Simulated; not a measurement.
Molecular dynamics of GeH$_{5}$Cl (part 1 of 3)

GeH$_{5}$Cl, computed with RKS B3LYP-D4/def2-SVP.

It belongs to a series of runs on one base structure; here: dynamics from the highest image of the converged band. Figures and captions count atoms from 1; the log counts them from 0 in places.

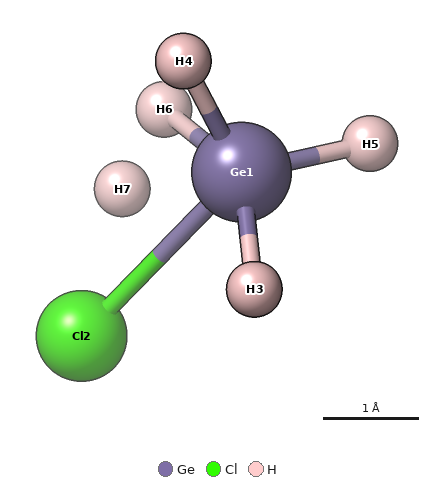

Figure 1. The input geometry (ball-and-stick view, seen at a tilt; atoms are numbered from 1 in the order of the input). Sticks mark near contacts.

### Summary

| quantity | value |
| --- | --- |
| outcome | finished |
| mean temperature over the second half | 2286 K |
| trajectory | 200 steps, 100 fs |
| ensemble | nve |
| temperature in the input | 300.0 K |
| time step | 0.5 fs |
| potential energy (last step) | −69112.4318 eV |
| mean-field energy (last step) | −69112.3263 eV |
| largest force (length of the vector) (last step) | 2.952 eV/Å |
| hardware | 1 thread of Arm Neoverse V1, 24 GiB of memory available, shared host |
| wall time | 7.7 min |
| peak memory | 0.17 GiB |

### Remarks

So short a trajectory is not equilibrated.

### The input
```yaml
crystal:
  periodic: [false, false, false]
  atoms:
    - { symbol: Ge, position_ang: [-0.175445, 0.0, -0.118806] }
    - { symbol: Cl, position_ang: [-0.088482, 0.0, 2.587609] }
    - { symbol: H, position_ang: [1.344304, 0.0, 0.119962] }
    - { symbol: H, position_ang: [-0.591769, 1.300208, -0.830485] }
    - { symbol: H, position_ang: [-0.591769, -1.300208, -0.830485] }
    - { symbol: H, position_ang: [-1.800399, 0.0, 0.698112] }
    - { symbol: H, position_ang: [-1.347538, 0.0, 1.532094] }
basis:
  gaussian: { orbitals: def2-SVP }
hamiltonian:
  xc: b3lyp
  dispersion: d4
md:
  timestep: 0.5
  n_steps: 200
  ensemble: nve
  temperature: 300.0
  initial_velocities: maxwell_boltzmann
  seed: 10466
```

Command:
```bash
dft run input.yaml --threads 1 --pin off --max-ram 2048MiB --backend cpu --events-out ev --progress --plain --runs-dir out
```

### Log
```
Engine: dft, aarch64-unknown-linux-gnu
Functional definition: B3LYP
  parameter a0 = 0.2
  parameter ax = 0.72
  parameter ac = 0.81
  exchange = (1 - a0 - ax)*slater_x + ax*b88_x + a0*exact_x
  correlation = (1 - ac)*vwn_rpa_c + ac*lyp_c
787 factors; integrals over basis functions are off by at most 4.8e-4 eV
mean field evaluation 1: about -69110.1386 eV, gradient 2.2e1 eV
mean field evaluation 2: about -69109.5302 eV, gradient 2.7e1 eV
mean field evaluation 4: about -69110.9089 eV, gradient 1.2e0 eV
mean field evaluation 8: about -69110.9073 eV, gradient 6.9e-3 eV
mean field -69110.90725408 eV, -2539.7789965321 hartree, gradient 1.1e-5 eV, S^2 0.000000; 0 other end points of the search recorded, 0 dependent functions left out
the calculation of the forces begins
reference -69110.90747975 eV, -2539.7790048254 hartree; 27, 27 occupied and 48, 48 virtual orbitals, 787 factors
md step     0: t =     0.00 fs  T =   300.0 K  F+E_penalty+E_count = -69111.08519902 eV  E_kin = 0.193890 eV  conserved = -69110.89130902 eV  (25 SCF iters)
these checks for a lower state are left out or cut short: starts, cluster_reference, orbital_swaps, neighbouring_geometries, increment
787 factors; integrals over basis functions are off by at most 4.9e-4 eV
mean field evaluation 16: about -69110.9072 eV, gradient 7.5e-1 eV
mean field -69110.90432426 eV, -2539.7788888631 hartree, gradient 8.0e-5 eV, S^2 0.000000; 0 other end points of the search recorded, 0 dependent functions left out
the calculation of the forces begins
reference -69110.90455002 eV, -2539.7788971595 hartree; 27, 27 occupied and 48, 48 virtual orbitals, 787 factors
md step     1: t =     0.50 fs  T =   294.9 K  F+E_penalty+E_count = -69111.08185145 eV  E_kin = 0.190586 eV  conserved = -69110.89126568 eV  (24 SCF iters, 3 dispersion substeps)
[... from here on the SCF iterations and repeated set-up lines of each step are left out, up to the last step ...]
md step     2: t =     1.00 fs  T =   280.7 K  F+E_penalty+E_count = -69111.07256525 eV  E_kin = 0.181385 eV  conserved = -69110.89117993 eV  (24 SCF iters, 3 dispersion substeps)
md step     3: t =     1.50 fs  T =   259.3 K  F+E_penalty+E_count = -69111.05863799 eV  E_kin = 0.167570 eV  conserved = -69110.89106831 eV  (24 SCF iters, 3 dispersion substeps)
md step     4: t =     2.00 fs  T =   233.4 K  F+E_penalty+E_count = -69111.04179541 eV  E_kin = 0.150848 eV  conserved = -69110.89094733 eV  (23 SCF iters, 3 dispersion substeps)
md step     5: t =     2.50 fs  T =   205.9 K  F+E_penalty+E_count = -69111.02392776 eV  E_kin = 0.133096 eV  conserved = -69110.89083193 eV  (23 SCF iters, 3 dispersion substeps)
md step     6: t =     3.00 fs  T =   179.7 K  F+E_penalty+E_count = -69111.00685374 eV  E_kin = 0.116119 eV  conserved = -69110.89073474 eV  (22 SCF iters, 3 dispersion substeps)
md step     7: t =     3.50 fs  T =   157.0 K  F+E_penalty+E_count = -69110.99212606 eV  E_kin = 0.101464 eV  conserved = -69110.89066227 eV  (22 SCF iters, 3 dispersion substeps)
md step     8: t =     4.00 fs  T =   139.7 K  F+E_penalty+E_count = -69110.98089686 eV  E_kin = 0.090276 eV  conserved = -69110.89062097 eV  (22 SCF iters, 3 dispersion substeps)
md step     9: t =     4.50 fs  T =   128.7 K  F+E_penalty+E_count = -69110.97382343 eV  E_kin = 0.083210 eV  conserved = -69110.89061327 eV  (22 SCF iters, 3 dispersion substeps)
md step    10: t =     5.00 fs  T =   124.4 K  F+E_penalty+E_count = -69110.97102736 eV  E_kin = 0.080388 eV  conserved = -69110.89063909 eV  (22 SCF iters, 3 dispersion substeps)
md step    11: t =     5.50 fs  T =   125.9 K  F+E_penalty+E_count = -69110.97209683 eV  E_kin = 0.081401 eV  conserved = -69110.89069554 eV  (22 SCF iters, 3 dispersion substeps)
md step    12: t =     6.00 fs  T =   132.1 K  F+E_penalty+E_count = -69110.97613307 eV  E_kin = 0.085356 eV  conserved = -69110.89077739 eV  (22 SCF iters, 3 dispersion substeps)
md step    13: t =     6.50 fs  T =   140.7 K  F+E_penalty+E_count = -69110.98183858 eV  E_kin = 0.090963 eV  conserved = -69110.89087554 eV  (22 SCF iters, 3 dispersion substeps)
md step    14: t =     7.00 fs  T =   149.6 K  F+E_penalty+E_count = -69110.98765616 eV  E_kin = 0.096675 eV  conserved = -69110.89098122 eV  (25 SCF iters, 3 dispersion substeps)
md step    15: t =     7.50 fs  T =   156.1 K  F+E_penalty+E_count = -69110.99194274 eV  E_kin = 0.100863 eV  conserved = -69110.89107943 eV  (25 SCF iters, 3 dispersion substeps)
md step    16: t =     8.00 fs  T =   157.9 K  F+E_penalty+E_count = -69110.99319660 eV  E_kin = 0.102042 eV  conserved = -69110.89115486 eV  (25 SCF iters, 3 dispersion substeps)
md step    17: t =     8.50 fs  T =   153.4 K  F+E_penalty+E_count = -69110.99030527 eV  E_kin = 0.099114 eV  conserved = -69110.89119083 eV  (25 SCF iters, 3 dispersion substeps)
md step    18: t =     9.00 fs  T =   141.8 K  F+E_penalty+E_count = -69110.98279710 eV  E_kin = 0.091623 eV  conserved = -69110.89117455 eV  (24 SCF iters, 3 dispersion substeps)
md step    19: t =     9.50 fs  T =   123.7 K  F+E_penalty+E_count = -69110.97103870 eV  E_kin = 0.079939 eV  conserved = -69110.89109966 eV  (25 SCF iters, 3 dispersion substeps)
md step    20: t =    10.00 fs  T =   101.1 K  F+E_penalty+E_count = -69110.95631906 eV  E_kin = 0.065348 eV  conserved = -69110.89097104 eV  (25 SCF iters, 3 dispersion substeps)
md step    21: t =    10.50 fs  T =    77.3 K  F+E_penalty+E_count = -69110.94075370 eV  E_kin = 0.049946 eV  conserved = -69110.89080766 eV  (23 SCF iters, 3 dispersion substeps)
md step    22: t =    11.00 fs  T =    56.2 K  F+E_penalty+E_count = -69110.92697253 eV  E_kin = 0.036331 eV  conserved = -69110.89064169 eV  (22 SCF iters, 3 dispersion substeps)
md step    23: t =    11.50 fs  T =    41.9 K  F+E_penalty+E_count = -69110.91761511 eV  E_kin = 0.027104 eV  conserved = -69110.89051128 eV  (21 SCF iters, 3 dispersion substeps)
md step    24: t =    12.00 fs  T =    37.6 K  F+E_penalty+E_count = -69110.91473881 eV  E_kin = 0.024289 eV  conserved = -69110.89045005 eV  (22 SCF iters, 3 dispersion substeps)
md step    25: t =    12.50 fs  T =    44.6 K  F+E_penalty+E_count = -69110.91930346 eV  E_kin = 0.028828 eV  conserved = -69110.89047575 eV  (21 SCF iters, 3 dispersion substeps)
md step    26: t =    13.00 fs  T =    62.4 K  F+E_penalty+E_count = -69110.93090120 eV  E_kin = 0.040318 eV  conserved = -69110.89058369 eV  (22 SCF iters, 3 dispersion substeps)
md step    27: t =    13.50 fs  T =    88.3 K  F+E_penalty+E_count = -69110.94782901 eV  E_kin = 0.057081 eV  conserved = -69110.89074823 eV  (22 SCF iters, 3 dispersion substeps)
md step    28: t =    14.00 fs  T =   118.4 K  F+E_penalty+E_count = -69110.96748229 eV  E_kin = 0.076551 eV  conserved = -69110.89093123 eV  (25 SCF iters, 3 dispersion substeps)
md step    29: t =    14.50 fs  T =   148.3 K  F+E_penalty+E_count = -69110.98694008 eV  E_kin = 0.095845 eV  conserved = -69110.89109466 eV  (24 SCF iters, 3 dispersion substeps)
md step    30: t =    15.00 fs  T =   173.8 K  F+E_penalty+E_count = -69111.00356072 eV  E_kin = 0.112351 eV  conserved = -69110.89120975 eV  (24 SCF iters, 3 dispersion substeps)
md step    31: t =    15.50 fs  T =   192.1 K  F+E_penalty+E_count = -69111.01543767 eV  E_kin = 0.124175 eV  conserved = -69110.89126247 eV  (26 SCF iters, 3 dispersion substeps)
md step    32: t =    16.00 fs  T =   201.7 K  F+E_penalty+E_count = -69111.02163367 eV  E_kin = 0.130381 eV  conserved = -69110.89125295 eV  (26 SCF iters, 3 dispersion substeps)
md step    33: t =    16.50 fs  T =   202.7 K  F+E_penalty+E_count = -69111.02219400 eV  E_kin = 0.131002 eV  conserved = -69110.89119221 eV  (26 SCF iters, 3 dispersion substeps)
md step    34: t =    17.00 fs  T =   196.3 K  F+E_penalty+E_count = -69111.01798984 eV  E_kin = 0.126893 eV  conserved = -69110.89109647 eV  (26 SCF iters, 3 dispersion substeps)
md step    35: t =    17.50 fs  T =   184.9 K  F+E_penalty+E_count = -69111.01046766 eV  E_kin = 0.119484 eV  conserved = -69110.89098379 eV  (26 SCF iters, 3 dispersion substeps)
md step    36: t =    18.00 fs  T =   171.0 K  F+E_penalty+E_count = -69111.00136742 eV  E_kin = 0.110497 eV  conserved = -69110.89087072 eV  (25 SCF iters, 3 dispersion substeps)
md step    37: t =    18.50 fs  T =   157.3 K  F+E_penalty+E_count = -69110.99246021 eV  E_kin = 0.101689 eV  conserved = -69110.89077168 eV  (22 SCF iters, 3 dispersion substeps)
md step    38: t =    19.00 fs  T =   146.4 K  F+E_penalty+E_count = -69110.98532628 eV  E_kin = 0.094632 eV  conserved = -69110.89069417 eV  (22 SCF iters, 3 dispersion substeps)
md step    39: t =    19.50 fs  T =   140.1 K  F+E_penalty+E_count = -69110.98120012 eV  E_kin = 0.090554 eV  conserved = -69110.89064609 eV  (22 SCF iters, 3 dispersion substeps)
md step    40: t =    20.00 fs  T =   139.6 K  F+E_penalty+E_count = -69110.98085827 eV  E_kin = 0.090228 eV  conserved = -69110.89063006 eV  (22 SCF iters, 3 dispersion substeps)
md step    41: t =    20.50 fs  T =   145.3 K  F+E_penalty+E_count = -69110.98456700 eV  E_kin = 0.093920 eV  conserved = -69110.89064683 eV  (24 SCF iters, 3 dispersion substeps)
md step    42: t =    21.00 fs  T =   156.9 K  F+E_penalty+E_count = -69110.99206958 eV  E_kin = 0.101375 eV  conserved = -69110.89069440 eV  (23 SCF iters, 3 dispersion substeps)
md step    43: t =    21.50 fs  T =   173.1 K  F+E_penalty+E_count = -69111.00261443 eV  E_kin = 0.111846 eV  conserved = -69110.89076865 eV  (23 SCF iters, 3 dispersion substeps)
md step    44: t =    22.00 fs  T =   192.1 K  F+E_penalty+E_count = -69111.01501993 eV  E_kin = 0.124158 eV  conserved = -69110.89086190 eV  (24 SCF iters, 3 dispersion substeps)
md step    45: t =    22.50 fs  T =   211.7 K  F+E_penalty+E_count = -69111.02778723 eV  E_kin = 0.136820 eV  conserved = -69110.89096691 eV  (29 SCF iters, 3 dispersion substeps)
md step    46: t =    23.00 fs  T =   229.3 K  F+E_penalty+E_count = -69111.03924985 eV  E_kin = 0.148180 eV  conserved = -69110.89106990 eV  (29 SCF iters, 3 dispersion substeps)
md step    47: t =    23.50 fs  T =   242.3 K  F+E_penalty+E_count = -69111.04778492 eV  E_kin = 0.156629 eV  conserved = -69110.89115548 eV  (29 SCF iters, 3 dispersion substeps)
md step    48: t =    24.00 fs  T =   248.9 K  F+E_penalty+E_count = -69111.05206266 eV  E_kin = 0.160856 eV  conserved = -69110.89120691 eV  (28 SCF iters, 3 dispersion substeps)
md step    49: t =    24.50 fs  T =   247.7 K  F+E_penalty+E_count = -69111.05131675 eV  E_kin = 0.160109 eV  conserved = -69110.89120815 eV  (29 SCF iters, 3 dispersion substeps)
md step    50: t =    25.00 fs  T =   239.0 K  F+E_penalty+E_count = -69111.04559341 eV  E_kin = 0.154445 eV  conserved = -69110.89114806 eV  (28 SCF iters, 3 dispersion substeps)
md step    51: t =    25.50 fs  T =   224.2 K  F+E_penalty+E_count = -69111.03591698 eV  E_kin = 0.144892 eV  conserved = -69110.89102489 eV  (28 SCF iters, 3 dispersion substeps)
md step    52: t =    26.00 fs  T =   206.5 K  F+E_penalty+E_count = -69111.02430286 eV  E_kin = 0.133453 eV  conserved = -69110.89085003 eV  (28 SCF iters, 3 dispersion substeps)
md step    53: t =    26.50 fs  T =   190.2 K  F+E_penalty+E_count = -69111.01356391 eV  E_kin = 0.122915 eV  conserved = -69110.89064920 eV  (28 SCF iters, 3 dispersion substeps)
md step    54: t =    27.00 fs  T =   180.2 K  F+E_penalty+E_count = -69111.00690331 eV  E_kin = 0.116445 eV  conserved = -69110.89045850 eV  (27 SCF iters, 3 dispersion substeps)
md step    55: t =    27.50 fs  T =   181.1 K  F+E_penalty+E_count = -69111.00736092 eV  E_kin = 0.117048 eV  conserved = -69110.89031327 eV  (27 SCF iters, 3 dispersion substeps)
md step    56: t =    28.00 fs  T =   196.5 K  F+E_penalty+E_count = -69111.01726320 eV  E_kin = 0.127024 eV  conserved = -69110.89023955 eV  (27 SCF iters, 3 dispersion substeps)
md step    57: t =    28.50 fs  T =   228.4 K  F+E_penalty+E_count = -69111.03783823 eV  E_kin = 0.147596 eV  conserved = -69110.89024198 eV  (24 SCF iters, 3 dispersion substeps)
md step    58: t =    29.00 fs  T =   276.7 K  F+E_penalty+E_count = -69111.06913734 eV  E_kin = 0.178831 eV  conserved = -69110.89030662 eV  (24 SCF iters, 3 dispersion substeps)
md step    59: t =    29.50 fs  T =   340.2 K  F+E_penalty+E_count = -69111.11026348 eV  E_kin = 0.219858 eV  conserved = -69110.89040550 eV  (24 SCF iters, 3 dispersion substeps)
md step    60: t =    30.00 fs  T =   416.7 K  F+E_penalty+E_count = -69111.15980284 eV  E_kin = 0.269291 eV  conserved = -69110.89051207 eV  (23 SCF iters, 3 dispersion substeps)
md step    61: t =    30.50 fs  T =   503.8 K  F+E_penalty+E_count = -69111.21624852 eV  E_kin = 0.325633 eV  conserved = -69110.89061568 eV  (22 SCF iters, 3 dispersion substeps)
md step    62: t =    31.00 fs  T =   599.5 K  F+E_penalty+E_count = -69111.27819960 eV  E_kin = 0.387467 eV  conserved = -69110.89073288 eV  (23 SCF iters, 3 dispersion substeps)
md step    63: t =    31.50 fs  T =   701.3 K  F+E_penalty+E_count = -69111.34416845 eV  E_kin = 0.453256 eV  conserved = -69110.89091266 eV  (23 SCF iters, 3 dispersion substeps)
md step    64: t =    32.00 fs  T =   805.7 K  F+E_penalty+E_count = -69111.41192627 eV  E_kin = 0.520694 eV  conserved = -69110.89123188 eV  (22 SCF iters, 3 dispersion substeps)
md step    65: t =    32.50 fs  T =   906.2 K  F+E_penalty+E_count = -69111.47746875 eV  E_kin = 0.585695 eV  conserved = -69110.89177352 eV  (22 SCF iters, 3 dispersion substeps)
md step    66: t =    33.00 fs  T =   992.4 K  F+E_penalty+E_count = -69111.53394565 eV  E_kin = 0.641370 eV  conserved = -69110.89257530 eV  (21 SCF iters, 3 dispersion substeps)
md step    67: t =    33.50 fs  T =  1048.7 K  F+E_penalty+E_count = -69111.57133755 eV  E_kin = 0.677796 eV  conserved = -69110.89354114 eV  (22 SCF iters, 3 dispersion substeps)
md step    68: t =    34.00 fs  T =  1058.1 K  F+E_penalty+E_count = -69111.57818157 eV  E_kin = 0.683841 eV  conserved = -69110.89434030 eV  (22 SCF iters, 3 dispersion substeps)
md step    69: t =    34.50 fs  T =  1009.2 K  F+E_penalty+E_count = -69111.54665620 eV  E_kin = 0.652241 eV  conserved = -69110.89441525 eV  (21 SCF iters, 3 dispersion substeps)
md step    70: t =    35.00 fs  T =   908.6 K  F+E_penalty+E_count = -69111.48051799 eV  E_kin = 0.587219 eV  conserved = -69110.89329900 eV  (21 SCF iters, 3 dispersion substeps)
md step    71: t =    35.50 fs  T =   788.7 K  F+E_penalty+E_count = -69111.40096950 eV  E_kin = 0.509745 eV  conserved = -69110.89122490 eV  (22 SCF iters, 3 dispersion substeps)
md step    72: t =    36.00 fs  T =   700.3 K  F+E_penalty+E_count = -69111.34200038 eV  E_kin = 0.452606 eV  conserved = -69110.88939457 eV  (22 SCF iters, 3 dispersion substeps)
md step    73: t =    36.50 fs  T =   685.9 K  F+E_penalty+E_count = -69111.33242216 eV  E_kin = 0.443309 eV  conserved = -69110.88911339 eV  (22 SCF iters, 3 dispersion substeps)
md step    74: t =    37.00 fs  T =   753.3 K  F+E_penalty+E_count = -69111.37729560 eV  E_kin = 0.486856 eV  conserved = -69110.89043928 eV  (22 SCF iters, 3 dispersion substeps)
md step    75: t =    37.50 fs  T =   873.9 K  F+E_penalty+E_count = -69111.45700988 eV  E_kin = 0.564826 eV  conserved = -69110.89218413 eV  (22 SCF iters, 3 dispersion substeps)
md step    76: t =    38.00 fs  T =  1007.0 K  F+E_penalty+E_count = -69111.54407813 eV  E_kin = 0.650832 eV  conserved = -69110.89324596 eV  (22 SCF iters, 3 dispersion substeps)
md step    77: t =    38.50 fs  T =  1123.6 K  F+E_penalty+E_count = -69111.61963801 eV  E_kin = 0.726198 eV  conserved = -69110.89343961 eV  (22 SCF iters, 3 dispersion substeps)
md step    78: t =    39.00 fs  T =  1213.4 K  F+E_penalty+E_count = -69111.67741195 eV  E_kin = 0.784228 eV  conserved = -69110.89318424 eV  (22 SCF iters, 3 dispersion substeps)
md step    79: t =    39.50 fs  T =  1277.4 K  F+E_penalty+E_count = -69111.71847196 eV  E_kin = 0.825580 eV  conserved = -69110.89289166 eV  (22 SCF iters, 3 dispersion substeps)
md step    80: t =    40.00 fs  T =  1319.2 K  F+E_penalty+E_count = -69111.74532715 eV  E_kin = 0.852620 eV  conserved = -69110.89270760 eV  (22 SCF iters, 3 dispersion substeps)
md step    81: t =    40.50 fs  T =  1341.3 K  F+E_penalty+E_count = -69111.75949269 eV  E_kin = 0.866911 eV  conserved = -69110.89258174 eV  (23 SCF iters, 3 dispersion substeps)
md step    82: t =    41.00 fs  T =  1345.4 K  F+E_penalty+E_count = -69111.76193367 eV  E_kin = 0.869515 eV  conserved = -69110.89241856 eV  (22 SCF iters, 3 dispersion substeps)
md step    83: t =    41.50 fs  T =  1334.0 K  F+E_penalty+E_count = -69111.75434016 eV  E_kin = 0.862177 eV  conserved = -69110.89216352 eV  (23 SCF iters, 3 dispersion substeps)
md step    84: t =    42.00 fs  T =  1312.2 K  F+E_penalty+E_count = -69111.73990137 eV  E_kin = 0.848080 eV  conserved = -69110.89182160 eV  (22 SCF iters, 3 dispersion substeps)
```
